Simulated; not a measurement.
Run report: Ir$_{24}$H$_{2}$O, molecular dynamics (part 1 of 3)

Ir$_{24}$H$_{2}$O (slab, 27 atoms in the cell), computed with DFT PBEsol, scalar-relativistic, plane waves, PAW, no spin polarisation.

The input holds or restrains some coordinates. It belongs to a series of runs on one base structure; here: dynamics from the last frame of the run before. Figures and captions count atoms from 1; the log counts them from 0 in places.

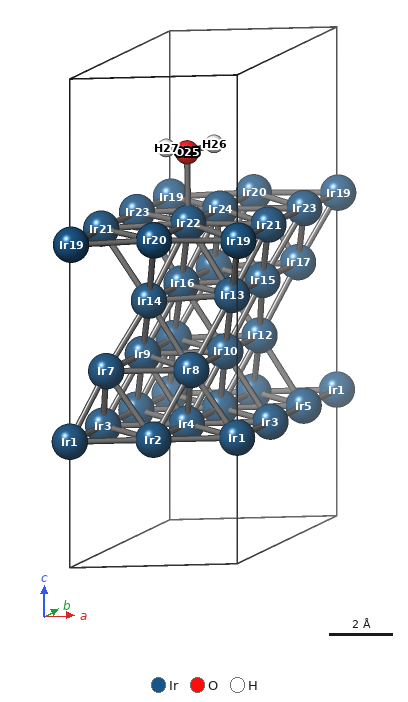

Figure 1. The starting structure (ball-and-stick view of the cell of the calculation, with the vacuum cut short, seen slightly off an axis; atoms are numbered from 1 in the order of the input). An atom can appear more than once, as a periodic image.

The input:
```yaml
accuracy: low
crystal:
  lattice:
    - [5.43058, 0.0, 0.0]
    - [4.072935, 7.05453, 0.0]
    - [0.0, 0.0, 18.651075]
  atoms:
    - { symbol: Ir, position: [0.0, 0.0, 0.0536162] }
    - { symbol: Ir, position: [0.5, 0.0, 0.0536162] }
    - { symbol: Ir, position: [0.0, 0.3333333, 0.0536162] }
    - { symbol: Ir, position: [0.5, 0.3333333, 0.0536162] }
    - { symbol: Ir, position: [0.0, 0.6666667, 0.0536162] }
    - { symbol: Ir, position: [0.5, 0.6666667, 0.0536162] }
    - { symbol: Ir, position: [0.15078461, 0.11193948, 0.16772768] }
    - { symbol: Ir, position: [0.66245069, 0.10639602, 0.16669463] }
    - { symbol: Ir, position: [0.17299055, 0.44109777, 0.17008235] }
    - { symbol: Ir, position: [0.66702568, 0.43931321, 0.1713253] }
    - { symbol: Ir, position: [0.15634761, 0.77962981, 0.16943105] }
    - { symbol: Ir, position: [0.67181595, 0.77414549, 0.17087928] }
    - { symbol: Ir, position: [-0.16411389, 0.22145656, 0.28825753] }
    - { symbol: Ir, position: [0.34596196, 0.21278483, 0.2824789] }
    - { symbol: Ir, position: [-0.17762326, 0.55081883, 0.28673466] }
    - { symbol: Ir, position: [0.34523391, 0.54024234, 0.28504689] }
    - { symbol: Ir, position: [-0.16298432, 0.88368567, 0.28985315] }
    - { symbol: Ir, position: [0.33278754, 0.88453643, 0.28485209] }
    - { symbol: Ir, position: [0.01628388, -0.01491756, 0.4029535] }
    - { symbol: Ir, position: [0.50796465, -0.00832489, 0.40657041] }
    - { symbol: Ir, position: [-0.00300681, 0.31923788, 0.40323478] }
    - { symbol: Ir, position: [0.5126722, 0.32648358, 0.40903932] }
    - { symbol: Ir, position: [0.00871715, 0.65774573, 0.40350718] }
    - { symbol: Ir, position: [0.50763575, 0.65458831, 0.40624492] }
    - { symbol: O, position: [0.49719789, 0.34163661, 0.53254995] }
    - { symbol: H, position: [0.62898809, 0.39083187, 0.5423667] }
    - { symbol: H, position: [0.303292, 0.45724514, 0.53189043] }
basis:
  ecutwfc: 420.0
kpoints:
  mp_grid: { grid: [2, 2, 1] }
hamiltonian:
  xc: pbesol
scf:
  occupations: { method: fermi_dirac, width: 0.05 }
  lower_state_search: "off"
md:
  timestep: 0.75
  n_steps: 300
  ensemble: nvt_nose_hoover
  temperature: 600.0
  initial_velocities: maxwell_boltzmann
  seed: 388157
  nose_hoover: { tau: 200.0, chain_length: 3 }
  constraints: [{ sites: [0, 1, 2, 3, 4, 5] }]
```

Machine: 4 threads of Intel Xeon (Granite Rapids), 16 GiB of memory available, shared host.

Launched with:
```bash
dft run input.yaml --threads 4 --pin off --max-ram 10240MiB --backend cpu --events-out ev --progress --plain --runs-dir out
```

Output:
```
Warning: md: disabling space-group detection — thermal motion breaks the input geometry's symmetry, so no spatial operation reduces the k-mesh or symmetrises the density; time reversal is kept, so that k and −k are solved as one point where they differ and the mesh holds both, and exact exchange and, on two spinor components, a DFT+U term hold to it where the run has them: on two components no moment then forms, and a state that bears one, which a typed moment (crystal.atoms[].spin; refused beside efield: under a hybrid functional) reaches, can lie lower, under hf by electronvolts; crystal.symmetry.detect: false (a key that needs symmetry detection or time reversal refuses this as the deck is read) with time_reversal: false beside it drops time reversal too
Engine: dft, x86_64-unknown-linux-gnu
Pseudopotentials: kind: paw
Pseudopotential: Ir, paw, valence charge 17, recommended cutoff 420 eV (normal), Ir.paw
Pseudopotential: O, paw, valence charge 6, recommended cutoff 420 eV (normal), O.paw
Pseudopotential: H, paw, valence charge 1, recommended cutoff 420 eV (normal), H.paw
Functional definition: PBEsol
  exchange = pbesol_x
  correlation = pbesol_c
Crystal: 27 atoms, lattice volume = 714.526 Å³
Basis set: ecut = 420 eV, 13943 PW (Γ), exchange–correlation on 80×120×250 points (8 copies of the dense FFT grid, shifted against one another)
Bands: 250, of which v1, the nominal top of the filled ones, is band 208 counted from 1 (207 counted from 0)
Symmetry: 1 space group operations
k-points: 4
Non-local potential: Ir, projectors of the file, l = 0: 3, l = 1: 2, l = 2: 2, l = 3: 1
Non-local potential: O, projectors of the file, l = 0: 2, l = 1: 2, l = 2: 1
Non-local potential: H, projectors of the file, l = 0: 2, l = 1: 1
PAW form: soft (Blöchl's): semilocal exchange-correlation on the pseudo side does not see the compensation charge
PAW frozen core: Ir, regenerated for the run's functional, and the local potential with it (the file was generated under x = pbe(κ = 0.804, μ = 0.2195149727645171), c = pbe(β = 0.06672455060314922))
PAW frozen core: O, regenerated for the run's functional, and the local potential with it (the file was generated under x = pbe(κ = 0.804, μ = 0.2195149727645171), c = pbe(β = 0.06672455060314922))
PAW one-centre angular grid: Ir, 590 points (default); XC on 64 Gauss nodes
PAW one-centre angular grid: O, 110 points (default); XC on 64 Gauss nodes
PAW one-centre angular grid: H, 110 points (default); XC on 64 Gauss nodes
Initial density: superposition of atomic densities (neutral atoms: chi_scale 0, normalization atom), corrected by the library's trained network
Initial wavefunctions: pseudopotential atomic-orbital guess
Functional: x = pbesol(κ = 0.804, μ = 0.12345679012345678), c = pbesol(β = 0.046)
SCF iter   1: F=—  HF=-283758.222928 eV  |F-HF|=—  |Δ(HF+E_count)|=         —  Δρ=1.67e-2  dr2=2.52e1  ethr=1.77e-3  ⟨swp⟩=7.2  Hψ=3854  notcnv=0  defer=49
preconditioner: auto → LDOS  [metal: Δε(μ)=0.032 eV  Ē_g=6.509 eV  σ=0.050 eV  W_gap=0.16  n_scr=184 (ndim 8)  ℏωp=20.8 eV  f_vac=0.441  D(μ)=31.18/eV (n_scr^D=278)  β→1.0]
SCF iter   2: F=—  HF=-283757.906930 eV  |F-HF|=—  |Δ(HF+E_count)|=   3.16e-1  Δρ=7.51e-3  dr2=5.52e-1  ethr=1.77e-3  ⟨swp⟩=2.0  Hψ=1217  notcnv=0  defer=56
SCF iter   3: F=—  HF=-283757.860008 eV  |F-HF|=—  |Δ(HF+E_count)|=   4.69e-2  Δρ=2.73e-3  dr2=2.61e-1  ethr=1.33e-4  ⟨swp⟩=2.0  Hψ=1480  notcnv=0  defer=65
SCF iter   4: F=—  HF=-283757.850463 eV  |F-HF|=—  |Δ(HF+E_count)|=   9.54e-3  Δρ=7.20e-4  dr2=3.48e-2  ethr=6.27e-5  ⟨swp⟩=1.2  Hψ=937  notcnv=0  defer=65
SCF iter   5: F=—  HF=-283757.850631 eV  |F-HF|=—  |Δ(HF+E_count)|=   1.68e-4  Δρ=1.84e-4  dr2=9.72e-4  ethr=8.35e-6  ⟨swp⟩=1.8  Hψ=1043  notcnv=0  defer=65
SCF iter   6: F=—  HF=-283757.850596 eV  |F-HF|=—  |Δ(HF+E_count)|=   3.49e-5  Δρ=6.56e-5  dr2=5.11e-5  ethr=2.34e-7  ⟨swp⟩=3.0  Hψ=1459  notcnv=0  defer=65
SCF iter   7: F=—  HF=-283757.850638 eV  |F-HF|=—  |Δ(HF+E_count)|=   4.12e-5  Δρ=2.50e-5  dr2=1.09e-5  ethr=1.23e-8  ⟨swp⟩=2.5  Hψ=1777  notcnv=0  defer=65
SCF iter   8: F=—  HF=-283757.850597 eV  |F-HF|=—  |Δ(HF+E_count)|=   4.10e-5  Δρ=1.19e-5  dr2=2.11e-6  ethr=2.63e-9  ⟨swp⟩=2.8  Hψ=1787  notcnv=0  defer=65
SCF iter   9: F=—  HF=-283757.850596 eV  |F-HF|=—  |Δ(HF+E_count)|=   2.50e-7  Δρ=4.40e-6  dr2=3.39e-7  ethr=5.08e-10  ⟨swp⟩=2.2  Hψ=1458  notcnv=0  defer=65
SCF iter  10: F=—  HF=-283757.850596 eV  |F-HF|=—  |Δ(HF+E_count)|=   3.95e-8  Δρ=1.80e-6  dr2=5.58e-8  ethr=8.15e-11  ⟨swp⟩=2.5  Hψ=1490  notcnv=0  defer=65
SCF iter  11: F=-283757.850596 eV  HF=-283757.850596 eV  |F-HF|=6.40e-9  |Δ(HF+E_count)|=   1.05e-9  Δρ=6.89e-7  dr2=1.19e-8  ethr=6.49e-12  ⟨swp⟩=4.8  Hψ=3318  notcnv=0
SCF 1 converged in 11 iterations: F = -283757.850596 eV  dr2 = 1.19e-8
  greatest PAW one-centre occupation: 1.000 electrons in one spin orbital (limit 2), on the Ir atom at site 7 (counted from 0), in its partial waves of l = 0
md step     0: t =     0.00 fs  T =   600.0 K  F+E_penalty+E_count = -283757.85059629 eV  E_kin = 1.628676 eV  conserved = -283756.22192031 eV  (11 SCF iters)
Initial density: handed on by an earlier stage of this run
Initial wavefunctions: those handed on with the density
iter 1 solved again at ethr=6.71e-7 eV; its pass at ethr=3.10e-3 eV (dr2=2.79e-3 eV) is discarded
SCF iter   1: F=—  HF=-283757.821834 eV  |F-HF|=—  |Δ(HF+E_count)|=         —  Δρ=8.74e-4  dr2=2.91e-3  ethr=6.71e-7  ⟨swp⟩=4.2  Hψ=5092  notcnv=0
preconditioner: auto → LDOS  [metal: Δε(μ)=0.049 eV  Ē_g=6.508 eV  σ=0.050 eV  W_gap=0.24  n_scr=184 (ndim 8)  ℏωp=20.8 eV  f_vac=0.440  D(μ)=32.30/eV (n_scr^D=298)  β→1.0]
SCF iter   2: F=—  HF=-283757.821611 eV  |F-HF|=—  |Δ(HF+E_count)|=   2.23e-4  Δρ=2.94e-4  dr2=5.65e-4  ethr=6.71e-7  ⟨swp⟩=3.0  Hψ=1697  notcnv=0
SCF iter   3: F=—  HF=-283757.821422 eV  |F-HF|=—  |Δ(HF+E_count)|=   1.89e-4  Δρ=8.14e-5  dr2=7.68e-5  ethr=1.36e-7  ⟨swp⟩=3.0  Hψ=1697  notcnv=0
SCF iter   4: F=—  HF=-283757.821432 eV  |F-HF|=—  |Δ(HF+E_count)|=   1.00e-5  Δρ=2.93e-5  dr2=1.52e-5  ethr=1.85e-8  ⟨swp⟩=3.0  Hψ=1884  notcnv=0
SCF iter   5: F=—  HF=-283757.821389 eV  |F-HF|=—  |Δ(HF+E_count)|=   4.32e-5  Δρ=1.10e-5  dr2=1.86e-6  ethr=3.66e-9  ⟨swp⟩=2.0  Hψ=1446  notcnv=0
SCF iter   6: F=—  HF=-283757.821389 eV  |F-HF|=—  |Δ(HF+E_count)|=   2.82e-7  Δρ=5.56e-6  dr2=4.95e-7  ethr=4.48e-10  ⟨swp⟩=2.0  Hψ=1463  notcnv=0
SCF iter   7: F=—  HF=-283757.821389 eV  |F-HF|=—  |Δ(HF+E_count)|=   7.02e-8  Δρ=1.93e-6  dr2=4.97e-8  ethr=1.19e-10  ⟨swp⟩=2.0  Hψ=1460  notcnv=0
SCF iter   8: F=-283757.821389 eV  HF=-283757.821389 eV  |F-HF|=2.85e-9  |Δ(HF+E_count)|=   2.39e-9  Δρ=8.23e-7  dr2=9.70e-9  ethr=6.49e-12  ⟨swp⟩=5.0  Hψ=3521  notcnv=0
SCF 2 converged in 8 iterations: F = -283757.821389 eV  dr2 = 9.70e-9
md step     1: t =     0.75 fs  T =   589.6 K  F+E_penalty+E_count = -283757.82138911 eV  E_kin = 1.600444 eV  conserved = -283756.22094477 eV  (8 SCF iters)
[... from here on the SCF iterations and repeated set-up lines of each step are left out, up to the last step ...]
md step     2: t =     1.50 fs  T =   574.7 K  F+E_penalty+E_count = -283757.77958786 eV  E_kin = 1.560064 eV  conserved = -283756.21952517 eV  (8 SCF iters)
md step     3: t =     2.25 fs  T =   563.3 K  F+E_penalty+E_count = -283757.74737356 eV  E_kin = 1.528956 eV  conserved = -283756.21842117 eV  (8 SCF iters)
md step     4: t =     3.00 fs  T =   560.9 K  F+E_penalty+E_count = -283757.74127752 eV  E_kin = 1.522602 eV  conserved = -283756.21868478 eV  (8 SCF iters)
md step     5: t =     3.75 fs  T =   565.9 K  F+E_penalty+E_count = -283757.75667654 eV  E_kin = 1.536158 eV  conserved = -283756.22053566 eV  (4 SCF iters)
md step     6: t =     4.50 fs  T =   568.6 K  F+E_penalty+E_count = -283757.76598276 eV  E_kin = 1.543569 eV  conserved = -283756.22244152 eV  (5 SCF iters)
md step     7: t =     5.25 fs  T =   560.0 K  F+E_penalty+E_count = -283757.74237146 eV  E_kin = 1.520223 eV  conserved = -283756.22218873 eV  (4 SCF iters)
md step     8: t =     6.00 fs  T =   542.5 K  F+E_penalty+E_count = -283757.69199808 eV  E_kin = 1.472617 eV  conserved = -283756.21943650 eV  (5 SCF iters)
md step     9: t =     6.75 fs  T =   530.0 K  F+E_penalty+E_count = -283757.65609771 eV  E_kin = 1.438771 eV  conserved = -283756.21740109 eV  (5 SCF iters)
md step    10: t =     7.50 fs  T =   532.4 K  F+E_penalty+E_count = -283757.66399318 eV  E_kin = 1.445235 eV  conserved = -283756.21885578 eV  (8 SCF iters)
md step    11: t =     8.25 fs  T =   542.9 K  F+E_penalty+E_count = -283757.69515259 eV  E_kin = 1.473735 eV  conserved = -283756.22154355 eV  (5 SCF iters)
md step    12: t =     9.00 fs  T =   547.7 K  F+E_penalty+E_count = -283757.70902271 eV  E_kin = 1.486770 eV  conserved = -283756.22241125 eV  (5 SCF iters)
md step    13: t =     9.75 fs  T =   541.0 K  F+E_penalty+E_count = -283757.68967631 eV  E_kin = 1.468485 eV  conserved = -283756.22138530 eV  (4 SCF iters)
md step    14: t =    10.50 fs  T =   527.3 K  F+E_penalty+E_count = -283757.65069526 eV  E_kin = 1.431214 eV  conserved = -283756.21971493 eV  (4 SCF iters)
md step    15: t =    11.25 fs  T =   515.3 K  F+E_penalty+E_count = -283757.61713633 eV  E_kin = 1.398883 eV  conserved = -283756.21853094 eV  (4 SCF iters)
md step    16: t =    12.00 fs  T =   511.6 K  F+E_penalty+E_count = -283757.60696194 eV  E_kin = 1.388635 eV  conserved = -283756.21865305 eV  (4 SCF iters)
md step    17: t =    12.75 fs  T =   515.1 K  F+E_penalty+E_count = -283757.61809651 eV  E_kin = 1.398337 eV  conserved = -283756.22013919 eV  (5 SCF iters)
md step    18: t =    13.50 fs  T =   518.2 K  F+E_penalty+E_count = -283757.62805095 eV  E_kin = 1.406534 eV  conserved = -283756.22195657 eV  (4 SCF iters)
md step    19: t =    14.25 fs  T =   511.5 K  F+E_penalty+E_count = -283757.61032169 eV  E_kin = 1.388391 eV  conserved = -283756.22243546 eV  (4 SCF iters)
md step    20: t =    15.00 fs  T =   493.6 K  F+E_penalty+E_count = -283757.55986402 eV  E_kin = 1.339898 eV  conserved = -283756.22054054 eV  (8 SCF iters)
md step    21: t =    15.75 fs  T =   474.9 K  F+E_penalty+E_count = -283757.50642598 eV  E_kin = 1.289196 eV  conserved = -283756.21787772 eV  (6 SCF iters)
md step    22: t =    16.50 fs  T =   468.5 K  F+E_penalty+E_count = -283757.48884717 eV  E_kin = 1.271770 eV  conserved = -283756.21780410 eV  (5 SCF iters)
md step    23: t =    17.25 fs  T =   474.8 K  F+E_penalty+E_count = -283757.50839046 eV  E_kin = 1.288932 eV  conserved = -283756.22027206 eV  (4 SCF iters)
md step    24: t =    18.00 fs  T =   481.8 K  F+E_penalty+E_count = -283757.52911324 eV  E_kin = 1.307947 eV  conserved = -283756.22207478 eV  (6 SCF iters)
md step    25: t =    18.75 fs  T =   479.5 K  F+E_penalty+E_count = -283757.52240910 eV  E_kin = 1.301572 eV  conserved = -283756.22184943 eV  (4 SCF iters)
md step    26: t =    19.50 fs  T =   468.0 K  F+E_penalty+E_count = -283757.48967677 eV  E_kin = 1.270370 eV  conserved = -283756.22042840 eV  (4 SCF iters)
md step    27: t =    20.25 fs  T =   454.8 K  F+E_penalty+E_count = -283757.45216205 eV  E_kin = 1.234472 eV  conserved = -283756.21892617 eV  (5 SCF iters)
md step    28: t =    21.00 fs  T =   448.1 K  F+E_penalty+E_count = -283757.43313943 eV  E_kin = 1.216222 eV  conserved = -283756.21827309 eV  (4 SCF iters)
md step    29: t =    21.75 fs  T =   451.2 K  F+E_penalty+E_count = -283757.44240360 eV  E_kin = 1.224773 eV  conserved = -283756.21911517 eV  (4 SCF iters)
md step    30: t =    22.50 fs  T =   459.4 K  F+E_penalty+E_count = -283757.46667162 eV  E_kin = 1.247130 eV  conserved = -283756.22116429 eV  (8 SCF iters)
md step    31: t =    23.25 fs  T =   462.0 K  F+E_penalty+E_count = -283757.47514191 eV  E_kin = 1.254052 eV  conserved = -283756.22286123 eV  (5 SCF iters)
md step    32: t =    24.00 fs  T =   450.9 K  F+E_penalty+E_count = -283757.44415391 eV  E_kin = 1.223915 eV  conserved = -283756.22216608 eV  (4 SCF iters)
md step    33: t =    24.75 fs  T =   430.9 K  F+E_penalty+E_count = -283757.38655820 eV  E_kin = 1.169582 eV  conserved = -283756.21906149 eV  (5 SCF iters)
md step    34: t =    25.50 fs  T =   417.4 K  F+E_penalty+E_count = -283757.34819373 eV  E_kin = 1.133118 eV  conserved = -283756.21732266 eV  (6 SCF iters)
md step    35: t =    26.25 fs  T =   418.8 K  F+E_penalty+E_count = -283757.35386067 eV  E_kin = 1.136929 eV  conserved = -283756.21934822 eV  (4 SCF iters)
md step    36: t =    27.00 fs  T =   425.8 K  F+E_penalty+E_count = -283757.37510864 eV  E_kin = 1.155773 eV  conserved = -283756.22193295 eV  (5 SCF iters)
md step    37: t =    27.75 fs  T =   424.9 K  F+E_penalty+E_count = -283757.37285632 eV  E_kin = 1.153492 eV  conserved = -283756.22215249 eV  (4 SCF iters)
md step    38: t =    28.50 fs  T =   413.9 K  F+E_penalty+E_count = -283757.34109005 eV  E_kin = 1.123523 eV  conserved = -283756.22055428 eV  (4 SCF iters)
md step    39: t =    29.25 fs  T =   400.5 K  F+E_penalty+E_count = -283757.30268141 eV  E_kin = 1.087131 eV  conserved = -283756.21873967 eV  (4 SCF iters)
md step    40: t =    30.00 fs  T =   394.4 K  F+E_penalty+E_count = -283757.28523560 eV  E_kin = 1.070665 eV  conserved = -283756.21796773 eV  (8 SCF iters)
md step    41: t =    30.75 fs  T =   399.7 K  F+E_penalty+E_count = -283757.30038141 eV  E_kin = 1.085089 eV  conserved = -283756.21890702 eV  (4 SCF iters)
md step    42: t =    31.50 fs  T =   411.2 K  F+E_penalty+E_count = -283757.33351783 eV  E_kin = 1.116244 eV  conserved = -283756.22112147 eV  (5 SCF iters)
md step    43: t =    32.25 fs  T =   417.3 K  F+E_penalty+E_count = -283757.35148797 eV  E_kin = 1.132666 eV  conserved = -283756.22291765 eV  (4 SCF iters)
md step    44: t =    33.00 fs  T =   409.4 K  F+E_penalty+E_count = -283757.32923740 eV  E_kin = 1.111330 eV  conserved = -283756.22226074 eV  (4 SCF iters)
md step    45: t =    33.75 fs  T =   392.2 K  F+E_penalty+E_count = -283757.27916217 eV  E_kin = 1.064543 eV  conserved = -283756.21923200 eV  (5 SCF iters)
md step    46: t =    34.50 fs  T =   380.8 K  F+E_penalty+E_count = -283757.24627842 eV  E_kin = 1.033587 eV  conserved = -283756.21756424 eV  (4 SCF iters)
md step    47: t =    35.25 fs  T =   383.2 K  F+E_penalty+E_count = -283757.25465202 eV  E_kin = 1.040284 eV  conserved = -283756.21950902 eV  (4 SCF iters)
md step    48: t =    36.00 fs  T =   390.6 K  F+E_penalty+E_count = -283757.27683509 eV  E_kin = 1.060294 eV  conserved = -283756.22196537 eV  (5 SCF iters)
md step    49: t =    36.75 fs  T =   390.0 K  F+E_penalty+E_count = -283757.27516569 eV  E_kin = 1.058695 eV  conserved = -283756.22219047 eV  (5 SCF iters)
md step    50: t =    37.50 fs  T =   378.9 K  F+E_penalty+E_count = -283757.24308773 eV  E_kin = 1.028381 eV  conserved = -283756.22072857 eV  (8 SCF iters)
md step    51: t =    38.25 fs  T =   364.1 K  F+E_penalty+E_count = -283757.20113408 eV  E_kin = 0.988454 eV  conserved = -283756.21900423 eV  (5 SCF iters)
md step    52: t =    39.00 fs  T =   355.2 K  F+E_penalty+E_count = -283757.17565337 eV  E_kin = 0.964268 eV  conserved = -283756.21801224 eV  (6 SCF iters)
md step    53: t =    39.75 fs  T =   357.5 K  F+E_penalty+E_count = -283757.18192463 eV  E_kin = 0.970484 eV  conserved = -283756.21837970 eV  (4 SCF iters)
md step    54: t =    40.50 fs  T =   368.8 K  F+E_penalty+E_count = -283757.21399108 eV  E_kin = 1.001153 eV  conserved = -283756.22010733 eV  (4 SCF iters)
md step    55: t =    41.25 fs  T =   379.8 K  F+E_penalty+E_count = -283757.24551059 eV  E_kin = 1.031013 eV  conserved = -283756.22211781 eV  (4 SCF iters)
md step    56: t =    42.00 fs  T =   380.5 K  F+E_penalty+E_count = -283757.24740950 eV  E_kin = 1.032916 eV  conserved = -283756.22248037 eV  (4 SCF iters)
md step    57: t =    42.75 fs  T =   370.2 K  F+E_penalty+E_count = -283757.21674510 eV  E_kin = 1.004910 eV  conserved = -283756.22019565 eV  (6 SCF iters)
md step    58: t =    43.50 fs  T =   360.7 K  F+E_penalty+E_count = -283757.18812515 eV  E_kin = 0.979053 eV  conserved = -283756.21780773 eV  (5 SCF iters)
md step    59: t =    44.25 fs  T =   363.1 K  F+E_penalty+E_count = -283757.19536867 eV  E_kin = 0.985665 eV  conserved = -283756.21882145 eV  (4 SCF iters)
md step    60: t =    45.00 fs  T =   372.9 K  F+E_penalty+E_count = -283757.22434157 eV  E_kin = 1.012241 eV  conserved = -283756.22161837 eV  (8 SCF iters)
md step    61: t =    45.75 fs  T =   376.3 K  F+E_penalty+E_count = -283757.23415888 eV  E_kin = 1.021519 eV  conserved = -283756.22257576 eV  (5 SCF iters)
md step    62: t =    46.50 fs  T =   367.5 K  F+E_penalty+E_count = -283757.20837667 eV  E_kin = 0.997435 eV  conserved = -283756.22130391 eV  (4 SCF iters)
md step    63: t =    47.25 fs  T =   352.2 K  F+E_penalty+E_count = -283757.16456503 eV  E_kin = 0.956042 eV  conserved = -283756.21930882 eV  (4 SCF iters)
md step    64: t =    48.00 fs  T =   341.2 K  F+E_penalty+E_count = -283757.13302816 eV  E_kin = 0.926262 eV  conserved = -283756.21797155 eV  (4 SCF iters)
md step    65: t =    48.75 fs  T =   341.8 K  F+E_penalty+E_count = -283757.13431814 eV  E_kin = 0.927760 eV  conserved = -283756.21818852 eV  (4 SCF iters)
md step    66: t =    49.50 fs  T =   352.5 K  F+E_penalty+E_count = -283757.16483144 eV  E_kin = 0.956895 eV  conserved = -283756.22000966 eV  (4 SCF iters)
md step    67: t =    50.25 fs  T =   363.7 K  F+E_penalty+E_count = -283757.19685305 eV  E_kin = 0.987182 eV  conserved = -283756.22221369 eV  (4 SCF iters)
md step    68: t =    51.00 fs  T =   364.3 K  F+E_penalty+E_count = -283757.19855980 eV  E_kin = 0.988964 eV  conserved = -283756.22262668 eV  (4 SCF iters)
md step    69: t =    51.75 fs  T =   353.8 K  F+E_penalty+E_count = -283757.16682161 eV  E_kin = 0.960276 eV  conserved = -283756.22006934 eV  (5 SCF iters)
md step    70: t =    52.50 fs  T =   345.4 K  F+E_penalty+E_count = -283757.14086577 eV  E_kin = 0.937500 eV  conserved = -283756.21738080 eV  (7 SCF iters)
```

Timing: the PBEsol dynamics run behind this (27 atoms in its input) took 25 min (wall time) on 4 threads of Intel Xeon 6975P-C (Granite Rapids). The machine was shared, so the time is rough. The program was a development build.
